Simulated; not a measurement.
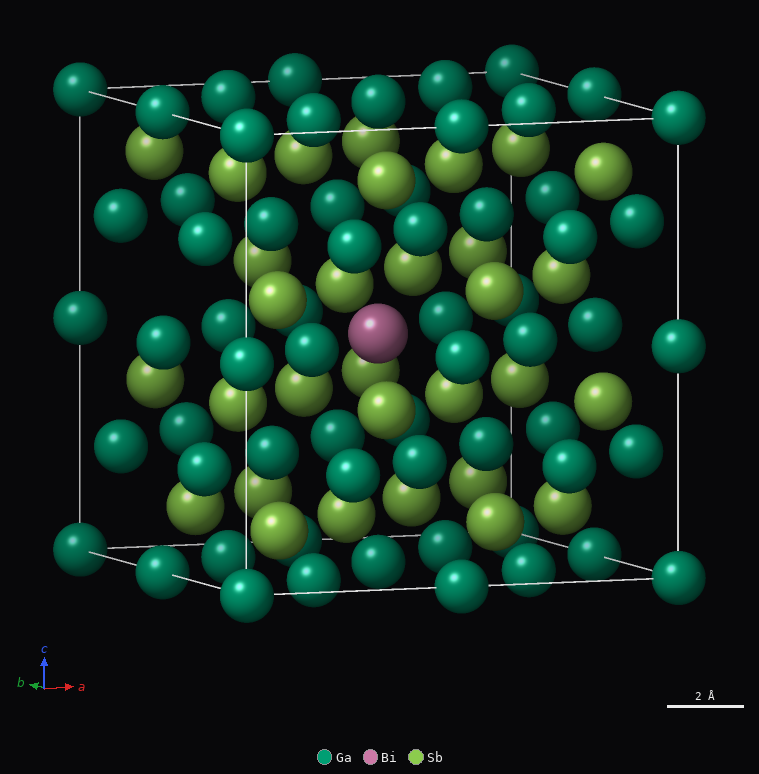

Figure 1. The input geometry (spheres-only view of the cell of the calculation, seen slightly off an axis). An atom can appear more than once, as a periodic image.

## Geometry relaxation of Ga31BiSb31 (part 1 of 3)

Ga31BiSb31 (defect cell, 63 atoms in the cell), computed with DFT, PBEsol, PAW, plane waves.

### Input file
```yaml
crystal:
  lattice:
    - [12.226787, 0.000000, 0.000000]
    - [0.000000, 12.226787, 0.000000]
    - [0.000000, 0.000000, 12.226787]
  atoms:
    - { symbol: Ga, position: [0.001355, 0.999743, 0.999444] }
    - { symbol: Ga, position: [0.002036, 0.000919, 0.502942] }
    - { symbol: Ga, position: [0.999087, 0.499592, 0.000375] }
    - { symbol: Ga, position: [0.001490, 0.500800, 0.499437], spin: 0.111 }
    - { symbol: Ga, position: [0.498397, 0.999150, 0.000405] }
    - { symbol: Ga, position: [0.500656, 0.999447, 0.498555] }
    - { symbol: Ga, position: [0.499963, 0.502664, 0.003520] }
    - { symbol: Ga, position: [0.252501, 0.248988, 0.998556] }
    - { symbol: Ga, position: [0.248561, 0.250247, 0.499183] }
    - { symbol: Ga, position: [0.247256, 0.748145, 0.999060] }
    - { symbol: Ga, position: [0.249272, 0.752212, 0.500293], spin: 0.111 }
    - { symbol: Ga, position: [0.750822, 0.249905, 0.000920] }
    - { symbol: Ga, position: [0.754439, 0.250383, 0.501711] }
    - { symbol: Ga, position: [0.750173, 0.749632, 0.001018] }
    - { symbol: Ga, position: [0.751135, 0.748294, 0.497899] }
    - { symbol: Ga, position: [0.247784, 0.000507, 0.251341] }
    - { symbol: Ga, position: [0.249901, 0.998549, 0.749215] }
    - { symbol: Ga, position: [0.252834, 0.499940, 0.250430] }
    - { symbol: Ga, position: [0.250221, 0.498660, 0.747531], spin: 0.111 }
    - { symbol: Ga, position: [0.748845, 0.001110, 0.251817] }
    - { symbol: Ga, position: [0.751181, 0.002142, 0.749973] }
    - { symbol: Ga, position: [0.748417, 0.498820, 0.250331] }
    - { symbol: Ga, position: [0.749684, 0.499164, 0.749329] }
    - { symbol: Ga, position: [0.999124, 0.248939, 0.249568] }
    - { symbol: Ga, position: [0.000236, 0.246400, 0.749886] }
    - { symbol: Ga, position: [0.999408, 0.749508, 0.249000] }
    - { symbol: Ga, position: [0.999038, 0.750652, 0.750008], spin: 0.111 }
    - { symbol: Ga, position: [0.497759, 0.248737, 0.246170] }
    - { symbol: Ga, position: [0.499018, 0.247881, 0.751969] }
    - { symbol: Ga, position: [0.502324, 0.752416, 0.250916] }
    - { symbol: Ga, position: [0.500968, 0.750579, 0.750934] }
    - { symbol: Bi, position: [0.498560, 0.500803, 0.499866], spin: 0.111 }
    - { symbol: Sb, position: [0.124388, 0.123996, 0.123714] }
    - { symbol: Sb, position: [0.122172, 0.127359, 0.624458] }
    - { symbol: Sb, position: [0.122769, 0.623095, 0.126871] }
    - { symbol: Sb, position: [0.625433, 0.126239, 0.123322] }
    - { symbol: Sb, position: [0.623098, 0.124691, 0.625392] }
    - { symbol: Sb, position: [0.625013, 0.627513, 0.125726] }
    - { symbol: Sb, position: [0.627579, 0.625178, 0.626914], spin: 0.111 }
    - { symbol: Sb, position: [0.376158, 0.373300, 0.125418] }
    - { symbol: Sb, position: [0.373133, 0.376123, 0.625256], spin: 0.111 }
    - { symbol: Sb, position: [0.376455, 0.873598, 0.124612] }
    - { symbol: Sb, position: [0.374860, 0.873412, 0.626387] }
    - { symbol: Sb, position: [0.876851, 0.372680, 0.123655] }
    - { symbol: Sb, position: [0.874006, 0.373769, 0.625601] }
    - { symbol: Sb, position: [0.875100, 0.875812, 0.126691] }
    - { symbol: Sb, position: [0.874062, 0.874578, 0.626497] }
    - { symbol: Sb, position: [0.372921, 0.124180, 0.375718] }
    - { symbol: Sb, position: [0.373071, 0.125457, 0.875193] }
    - { symbol: Sb, position: [0.375501, 0.626827, 0.374035], spin: 0.111 }
    - { symbol: Sb, position: [0.372766, 0.623068, 0.879778] }
    - { symbol: Sb, position: [0.876208, 0.128181, 0.375178] }
    - { symbol: Sb, position: [0.875482, 0.124558, 0.874704] }
    - { symbol: Sb, position: [0.875760, 0.626997, 0.373752] }
    - { symbol: Sb, position: [0.877708, 0.625987, 0.875700] }
    - { symbol: Sb, position: [0.125259, 0.373607, 0.376607] }
    - { symbol: Sb, position: [0.125609, 0.376773, 0.875816] }
    - { symbol: Sb, position: [0.126443, 0.873456, 0.377366] }
    - { symbol: Sb, position: [0.124107, 0.872785, 0.873752] }
    - { symbol: Sb, position: [0.626132, 0.374846, 0.376231], spin: 0.111 }
    - { symbol: Sb, position: [0.624817, 0.373713, 0.875722] }
    - { symbol: Sb, position: [0.625942, 0.874814, 0.377405] }
    - { symbol: Sb, position: [0.626523, 0.875585, 0.875392] }
  symmetry: { detect: false }
kpoints:
  mp_grid: { grid: [1, 1, 1], shift: [0.25, 0.25, 0.25] }
hamiltonian:
  xc: pbesol
magnetization:
  spin_polarized: true
scf:
  occupations: { method: fermi_dirac, width: 0.01 }
relax:
  f_tol: 0.03
  max_steps: 80
  escape_saddle: false
  adjacent_minimum: "off"
output:
  forces: true
  eigenvalues: true
  populations: true
```

Launch command:
```bash
dft run in.yaml --threads 4 --pin off --max-ram 58900MiB --runs-dir r --events-out ev --progress --plain --backend cuda --devices 0, --max-vram 37GiB
```

### What the program printed
```
Pseudopotentials: kind: paw
Functional definition: PBEsol
  exchange = pbesol_x
  correlation = pbesol_c
Crystal: 63 atoms, lattice volume = 1827.835 Å³
Basis set: ecut = 420 eV, 35729 PW (Γ), exchange–correlation on 180×180×180 points (8 copies of the dense FFT grid, shifted against one another)
Bands: 531, of which v1, the nominal top of the filled ones, is band 442 counted from 1 (441 counted from 0)
Symmetry: 1 space group operations
k-points: 1
Non-local potential: Ga, projectors of the file, l = 0: 2, l = 1: 2, l = 2: 3, l = 3: 1
Non-local potential: Bi, projectors of the file, l = 0: 2, l = 1: 2, l = 2: 2, l = 3: 2
Non-local potential: Sb, projectors of the file, l = 0: 2, l = 1: 2, l = 2: 2, l = 3: 2
PAW form: soft (Blöchl's): semilocal exchange-correlation on the pseudo side does not see the compensation charge
PAW frozen core: Ga, regenerated for the run's functional, and the local potential with it (the file was generated under x = pbe(κ = 0.804, μ = 0.2195149727645171), c = pbe(β = 0.06672455060314922))
PAW frozen core: Bi, regenerated for the run's functional, and the local potential with it (the file was generated under x = pbe(κ = 0.804, μ = 0.2195149727645171), c = pbe(β = 0.06672455060314922))
PAW frozen core: Sb, regenerated for the run's functional, and the local potential with it (the file was generated under x = pbe(κ = 0.804, μ = 0.2195149727645171), c = pbe(β = 0.06672455060314922))
PAW one-centre angular grid: Ga, 590 points (default); XC on 64 Gauss nodes
PAW one-centre angular grid: Bi, 590 points (default); XC on 64 Gauss nodes
PAW one-centre angular grid: Sb, 590 points (default); XC on 64 Gauss nodes
Initial density: superposition of atomic densities (chi_scale 0.1, normalization cell)
Starting moments: Σ|m| = 0.999 μB on 9 of 63 sites
Initial wavefunctions: pseudopotential atomic-orbital guess
Functional: x = pbesol(κ = 0.804, μ = 0.12345679012345678), c = pbesol(β = 0.046)
iter 1 solved again at ethr=1.57e-3 eV; its pass at ethr=3.10e-3 eV (dr2=1.39e1 eV) is discarded
SCF iter   1: F=—  HF=-326935.863342 eV  |F-HF|=—  |Δ(HF+E_count)|=         —  Δρ=1.34e-2 (↑1.34e-2 ↓1.32e-2)  dr2=1.38e1  dr2_m=1.39e-1  M=0.334 μB ∫|m|=0.359 μB  β_m=0.30  ethr=1.57e-3  ⟨swp⟩=2.0  Hψ=5404  notcnv=0
preconditioner: auto → Kerker (q_TF=auto, 2.417 Å⁻¹)  [metal: Δε(μ)=0.014 eV  Ē_g=13.265 eV  σ=0.010 eV  W_gap=0.33  n_scr=460 (ndim 8)  ℏωp=20.6 eV  f_vac=0.016  D(μ)=44.41/eV (n_scr^D=256)]
spin=Collinear: Kerker preconditioning applied to the charge; magnetization (m = ρ↑ − ρ↓) channel mixes plain (no charge-response kernel on spin).
SCF iter   2: F=—  HF=-326934.716021 eV  |F-HF|=—  |Δ(HF+E_count)|=    1.15e0  Δρ=1.04e-2 (↑1.04e-2 ↓1.04e-2)  dr2=8.85e0  dr2_m=6.98e-2  M=0.368 μB ∫|m|=0.392 μB  β_m=0.30  ethr=1.57e-3  ⟨swp⟩=1.0  Hψ=1062  notcnv=0
SCF iter   3: F=—  HF=-326933.351103 eV  |F-HF|=—  |Δ(HF+E_count)|=    1.36e0  Δρ=3.40e-3 (↑2.54e-3 ↓3.40e-3)  dr2=1.01e0  dr2_m=3.92e-2  M=0.361 μB ∫|m|=0.395 μB  β_m=0.30  ethr=1.00e-3  ⟨swp⟩=4.0  Hψ=2163  notcnv=0
SCF iter   4: F=—  HF=-326933.145762 eV  |F-HF|=—  |Δ(HF+E_count)|=   2.05e-1  Δρ=2.09e-3 (↑1.75e-3 ↓2.09e-3)  dr2=3.58e-1  dr2_m=2.83e-2  M=0.728 μB ∫|m|=0.763 μB  β_m=0.30  ethr=1.14e-4  ⟨swp⟩=2.0  Hψ=1804  notcnv=0  defer=160
SCF iter   5: F=—  HF=-326933.158068 eV  |F-HF|=—  |Δ(HF+E_count)|=   1.23e-2  Δρ=1.61e-3 (↑1.61e-3 ↓1.46e-3)  dr2=9.67e-2  dr2_m=2.16e-2  M=0.953 μB ∫|m|=0.998 μB  β_m=0.30  ethr=4.05e-5  ⟨swp⟩=3.0  Hψ=1494  notcnv=0  defer=160
SCF iter   6: F=—  HF=-326933.186775 eV  |F-HF|=—  |Δ(HF+E_count)|=   2.87e-2  Δρ=1.17e-3 (↑1.17e-3 ↓8.72e-4)  dr2=3.22e-2  dr2_m=1.29e-2  M=0.985 μB ∫|m|=1.042 μB  β_m=0.30  ethr=1.10e-5  ⟨swp⟩=3.0  Hψ=1490  notcnv=0  defer=160
SCF iter   7: F=—  HF=-326933.207270 eV  |F-HF|=—  |Δ(HF+E_count)|=   2.05e-2  Δρ=8.13e-4 (↑8.13e-4 ↓6.51e-4)  dr2=5.51e-3  dr2_m=8.10e-3  M=0.995 μB ∫|m|=1.065 μB  β_m=0.30  ethr=3.64e-6  ⟨swp⟩=3.0  Hψ=1804  notcnv=0  defer=160
SCF iter   8: F=—  HF=-326933.213441 eV  |F-HF|=—  |Δ(HF+E_count)|=   6.17e-3  Δρ=5.64e-4 (↑5.59e-4 ↓5.64e-4)  dr2=2.91e-3  dr2_m=4.99e-3  M=0.999 μB ∫|m|=1.080 μB  β_m=0.30  ethr=6.25e-7  ⟨swp⟩=2.0  Hψ=1955  notcnv=0  defer=160
Mixer restart at iter 8: flushing history
spin-set hold released at iteration 8 (site moments contracting): the magnetisation degrees of freedom join the quasi-Newton model from the next iteration; the mixer history was flushed
SCF iter   9: F=—  HF=-326933.218628 eV  |F-HF|=—  |Δ(HF+E_count)|=   5.19e-3  Δρ=4.37e-4 (↑4.31e-4 ↓4.37e-4)  dr2=2.54e-3  dr2_m=2.96e-3  M=0.999 μB ∫|m|=1.090 μB  β_m=0.65  ethr=3.30e-7  ⟨swp⟩=2.0  Hψ=1166  notcnv=0  defer=160
preconditioner: auto → Resta (q_TF=auto, 2.417 Å⁻¹)  ε∞=3.3  [insulator: Δε(μ)=0.157 eV  Ē_g=13.538 eV  σ=0.010 eV  W_gap=1.00  n_scr=460 (ndim 8)  ℏωp=20.6 eV  f_vac=0.072  D(μ)=0.11/eV (n_scr^D=0)  ε∞_Penn≈3.3]
spin=Collinear: Resta preconditioning applied to the charge; magnetization (m = ρ↑ − ρ↓) channel mixes plain (no charge-response kernel on spin).
SCF iter  10: F=—  HF=-326933.227128 eV  |F-HF|=—  |Δ(HF+E_count)|=   8.50e-3  Δρ=7.40e-5 (↑7.40e-5 ↓6.86e-5)  dr2=4.70e-4  dr2_m=4.22e-5  M=1.000 μB ∫|m|=1.123 μB  β_m=0.64  ethr=2.87e-7  ⟨swp⟩=3.5  Hψ=2345  notcnv=0  defer=160
SCF iter  11: F=—  HF=-326933.227214 eV  |F-HF|=—  |Δ(HF+E_count)|=   8.62e-5  Δρ=3.13e-5 (↑3.13e-5 ↓3.08e-5)  dr2=1.35e-4  dr2_m=7.69e-6  M=1.000 μB ∫|m|=1.125 μB  β_m=0.71  ethr=5.32e-8  ⟨swp⟩=2.0  Hψ=1706  notcnv=0  defer=160
SCF iter  12: F=—  HF=-326933.227248 eV  |F-HF|=—  |Δ(HF+E_count)|=   3.45e-5  Δρ=1.57e-5 (↑1.41e-5 ↓1.57e-5)  dr2=3.41e-5  dr2_m=1.24e-6  M=1.000 μB ∫|m|=1.125 μB  β_m=0.77  ethr=1.53e-8  ⟨swp⟩=2.0  Hψ=1466  notcnv=0  defer=160
SCF iter  13: F=-326933.227250 eV  HF=-326933.227258 eV  |F-HF|=8.72e-6  |Δ(HF+E_count)|=   1.02e-5  Δρ=6.11e-6 (↑5.83e-6 ↓6.11e-6)  dr2=1.14e-5  dr2_m=4.26e-8  M=1.000 μB ∫|m|=1.125 μB  ethr=2.55e-9  ⟨swp⟩=11.0  Hψ=5059  notcnv=0
SCF 1 converged in 13 iterations: F = -326933.227250 eV  dr2 = 1.14e-5
  greatest PAW one-centre occupation: 0.997 electrons in one spin orbital (limit 2), on the Sb atom at site 49 (counted from 0), in its partial waves of l = 2
relax step   1: F+E_penalty+E_count = -326933.22724968 eV  Δ(F+E_penalty+E_count) = +0.000e0 eV  max|allowed force component| = 2.249e0 eV/Å  Δτ_max = 0.0000 Å  (13 SCF iters, dr2 threshold 2.25e-5 eV, accepted)
Initial density: handed on by an earlier stage of this run
Starting moments: Σ|m| = 0.999 μB on 9 of 63 sites; this step starts from the density that it was given
Initial wavefunctions: those handed on with the density
iter 1 solved again at ethr=1.74e-5 eV; its pass at ethr=3.10e-3 eV (dr2=1.54e-1 eV) is discarded
SCF iter   1: F=—  HF=-326934.845116 eV  |F-HF|=—  |Δ(HF+E_count)|=         —  Δρ=1.69e-3 (↑1.20e-3 ↓1.69e-3)  dr2=1.59e-1  dr2_m=7.40e-3  M=1.000 μB ∫|m|=1.132 μB  β_m=0.30  ethr=1.74e-5  ⟨swp⟩=3.0  Hψ=4014  notcnv=0  defer=164
preconditioner: auto → Resta (q_TF=auto, 2.417 Å⁻¹)  ε∞=3.3  [insulator: Δε(μ)=0.314 eV  Ē_g=13.542 eV  σ=0.010 eV  W_gap=1.00  n_scr=460 (ndim 8)  ℏωp=20.6 eV  f_vac=0.072  D(μ)=0.00/eV (n_scr^D=0)  ε∞_Penn≈3.3]
spin=Collinear: Resta preconditioning applied to the charge; magnetization (m = ρ↑ − ρ↓) channel mixes plain (no charge-response kernel on spin).
SCF iter   2: F=—  HF=-326934.830545 eV  |F-HF|=—  |Δ(HF+E_count)|=   1.46e-2  Δρ=1.19e-3 (↑8.70e-4 ↓1.19e-3)  dr2=5.74e-2  dr2_m=3.71e-3  M=1.000 μB ∫|m|=1.129 μB  β_m=0.54  ethr=1.74e-5  ⟨swp⟩=2.0  Hψ=1042  notcnv=0  defer=164
SCF iter   3: F=—  HF=-326934.826623 eV  |F-HF|=—  |Δ(HF+E_count)|=   3.92e-3  Δρ=3.05e-4 (↑2.82e-4 ↓3.05e-4)  dr2=1.06e-2  dr2_m=2.21e-4  M=1.000 μB ∫|m|=1.124 μB  β_m=0.56  ethr=6.50e-6  ⟨swp⟩=3.0  Hψ=1962  notcnv=0  defer=164
relax step   2: F+E_penalty+E_count = -326934.82574514 eV  Δ(F+E_penalty+E_count) = -1.598e0 eV  max|allowed force component| = 5.149e-1 eV/Å  Δτ_max = 0.1950 Å  (5 SCF iters, dr2 threshold 1.00e-4 eV, accepted)
preconditioner: auto → Resta (q_TF=auto, 2.417 Å⁻¹)  ε∞=3.3  [insulator: Δε(μ)=0.101 eV  Ē_g=13.531 eV  σ=0.010 eV  W_gap=0.99  n_scr=460 (ndim 8)  ℏωp=20.6 eV  f_vac=0.069  D(μ)=1.27/eV (n_scr^D=0)  ε∞_Penn≈3.3]
spin=Collinear: Resta preconditioning applied to the charge; magnetization (m = ρ↑ − ρ↓) channel mixes plain (no charge-response kernel on spin).
relax step   3: F+E_penalty+E_count = -326935.29428409 eV  Δ(F+E_penalty+E_count) = -4.685e-1 eV  max|allowed force component| = 2.667e-1 eV/Å  Δτ_max = 0.1948 Å  (8 SCF iters, dr2 threshold 1.66e-5 eV, accepted)
preconditioner: auto → Resta (q_TF=auto, 2.417 Å⁻¹)  ε∞=3.3  [insulator: Δε(μ)=0.042 eV  Ē_g=13.513 eV  σ=0.010 eV  W_gap=0.78  n_scr=460 (ndim 8)  ℏωp=20.6 eV  f_vac=0.067  D(μ)=19.32/eV (n_scr^D=80)  ε∞_Penn≈3.3]
spin=Collinear: Resta preconditioning applied to the charge; magnetization (m = ρ↑ − ρ↓) channel mixes plain (no charge-response kernel on spin).
relax step   4: F+E_penalty+E_count = -326935.54377441 eV  Δ(F+E_penalty+E_count) = -2.495e-1 eV  max|allowed force component| = 4.121e-1 eV/Å  Δτ_max = 0.1957 Å  (8 SCF iters, dr2 threshold 4.45e-6 eV, accepted)
preconditioner: auto → Resta (q_TF=auto, 2.417 Å⁻¹)  ε∞=3.3  [insulator: Δε(μ)=0.100 eV  Ē_g=13.491 eV  σ=0.010 eV  W_gap=0.99  n_scr=460 (ndim 8)  ℏωp=20.6 eV  f_vac=0.066  D(μ)=1.30/eV (n_scr^D=0)  ε∞_Penn≈3.3]
spin=Collinear: Resta preconditioning applied to the charge; magnetization (m = ρ↑ − ρ↓) channel mixes plain (no charge-response kernel on spin).
relax step   5: F+E_penalty+E_count = -326935.75526891 eV  Δ(F+E_penalty+E_count) = -2.115e-1 eV  max|allowed force component| = 3.009e-1 eV/Å  Δτ_max = 0.1949 Å  (7 SCF iters, dr2 threshold 4.56e-5 eV, accepted)
preconditioner: auto → Resta (q_TF=auto, 2.417 Å⁻¹)  ε∞=3.3  [insulator: Δε(μ)=0.123 eV  Ē_g=13.476 eV  σ=0.010 eV  W_gap=1.00  n_scr=460 (ndim 8)  ℏωp=20.6 eV  f_vac=0.066  D(μ)=0.42/eV (n_scr^D=0)  ε∞_Penn≈3.3]
spin=Collinear: Resta preconditioning applied to the charge; magnetization (m = ρ↑ − ρ↓) channel mixes plain (no charge-response kernel on spin).
relax step   6: F+E_penalty+E_count = -326935.88901555 eV  Δ(F+E_penalty+E_count) = -1.337e-1 eV  max|allowed force component| = 1.053e-1 eV/Å  Δτ_max = 0.1995 Å  (6 SCF iters, dr2 threshold 4.83e-5 eV, accepted)
preconditioner: auto → Resta (q_TF=auto, 2.417 Å⁻¹)  ε∞=3.3  [insulator: Δε(μ)=0.122 eV  Ē_g=13.461 eV  σ=0.010 eV  W_gap=1.00  n_scr=460 (ndim 8)  ℏωp=20.6 eV  f_vac=0.065  D(μ)=0.46/eV (n_scr^D=0)  ε∞_Penn≈3.3]
spin=Collinear: Resta preconditioning applied to the charge; magnetization (m = ρ↑ − ρ↓) channel mixes plain (no charge-response kernel on spin).
relax step   7: F+E_penalty+E_count = -326935.93379515 eV  Δ(F+E_penalty+E_count) = -4.478e-2 eV  max|allowed force component| = 6.555e-2 eV/Å  Δτ_max = 0.1745 Å  (8 SCF iters, dr2 threshold 1.36e-6 eV, accepted)
preconditioner: auto → Resta (q_TF=auto, 2.417 Å⁻¹)  ε∞=3.3  [insulator: Δε(μ)=0.121 eV  Ē_g=13.461 eV  σ=0.010 eV  W_gap=1.00  n_scr=460 (ndim 8)  ℏωp=20.6 eV  f_vac=0.064  D(μ)=0.47/eV (n_scr^D=0)  ε∞_Penn≈3.3]
spin=Collinear: Resta preconditioning applied to the charge; magnetization (m = ρ↑ − ρ↓) channel mixes plain (no charge-response kernel on spin).
relax step   8: F+E_penalty+E_count = -326935.94480204 eV  Δ(F+E_penalty+E_count) = -1.101e-2 eV  max|allowed force component| = 7.845e-2 eV/Å  Δτ_max = 0.0460 Å  (8 SCF iters, accepted)
preconditioner: auto → Resta (q_TF=auto, 2.417 Å⁻¹)  ε∞=3.3  [insulator: Δε(μ)=0.122 eV  Ē_g=13.462 eV  σ=0.010 eV  W_gap=1.00  n_scr=460 (ndim 8)  ℏωp=20.6 eV  f_vac=0.064  D(μ)=0.44/eV (n_scr^D=0)  ε∞_Penn≈3.3]
spin=Collinear: Resta preconditioning applied to the charge; magnetization (m = ρ↑ − ρ↓) channel mixes plain (no charge-response kernel on spin).
relax step   9: F+E_penalty+E_count = -326935.95389966 eV  Δ(F+E_penalty+E_count) = -9.098e-3 eV  max|allowed force component| = 3.252e-2 eV/Å  Δτ_max = 0.0724 Å  (6 SCF iters, dr2 threshold 2.39e-6 eV, accepted)
preconditioner: auto → Resta (q_TF=auto, 2.417 Å⁻¹)  ε∞=3.3  [insulator: Δε(μ)=0.124 eV  Ē_g=13.466 eV  σ=0.010 eV  W_gap=1.00  n_scr=460 (ndim 8)  ℏωp=20.6 eV  f_vac=0.064  D(μ)=0.40/eV (n_scr^D=0)  ε∞_Penn≈3.3]
spin=Collinear: Resta preconditioning applied to the charge; magnetization (m = ρ↑ − ρ↓) channel mixes plain (no charge-response kernel on spin).
relax step  10: F+E_penalty+E_count = -326935.95974158 eV  Δ(F+E_penalty+E_count) = -5.842e-3 eV  max|allowed force component| = 3.447e-2 eV/Å  Δτ_max = 0.0868 Å  (8 SCF iters, accepted)
preconditioner: auto → Resta (q_TF=auto, 2.417 Å⁻¹)  ε∞=3.3  [insulator: Δε(μ)=0.126 eV  Ē_g=13.461 eV  σ=0.010 eV  W_gap=1.00  n_scr=460 (ndim 8)  ℏωp=20.6 eV  f_vac=0.064  D(μ)=0.37/eV (n_scr^D=0)  ε∞_Penn≈3.3]
spin=Collinear: Resta preconditioning applied to the charge; magnetization (m = ρ↑ − ρ↓) channel mixes plain (no charge-response kernel on spin).
relax step  11: F+E_penalty+E_count = -326935.96244851 eV  Δ(F+E_penalty+E_count) = -2.707e-3 eV  max|allowed force component| = 3.041e-2 eV/Å  Δτ_max = 0.0425 Å  (8 SCF iters, accepted)
preconditioner: auto → Resta (q_TF=auto, 2.417 Å⁻¹)  ε∞=3.3  [insulator: Δε(μ)=0.127 eV  Ē_g=13.465 eV  σ=0.010 eV  W_gap=1.00  n_scr=460 (ndim 8)  ℏωp=20.6 eV  f_vac=0.064  D(μ)=0.35/eV (n_scr^D=0)  ε∞_Penn≈3.3]
spin=Collinear: Resta preconditioning applied to the charge; magnetization (m = ρ↑ − ρ↓) channel mixes plain (no charge-response kernel on spin).
```

Timing: the PBEsol relaxation behind this (63 atoms in its input) took 84 s of wall time on one NVIDIA H100 GPU, with 4 threads of AMD EPYC 7R13. The host was shared with other jobs. The program was a development build.
